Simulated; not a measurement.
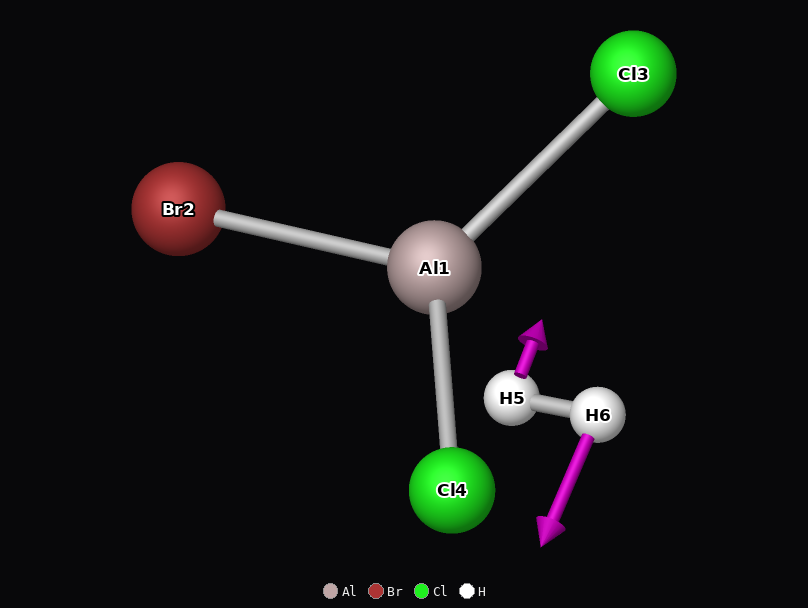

The arrows show one normal mode. Harmonic vibrations computed with RKS PBE0-D4/def2-TZVP at a stationary point of the same level.

**At what wavenumber does it lie?**

50 cm⁻¹; it is mode 1 of 12 counted from the lowest.

The PBE0-D4/def2-TZVP vibrational analysis behind this (6 atoms in its input) took 47 s on 4 threads (processor not recorded). The program was a development build.
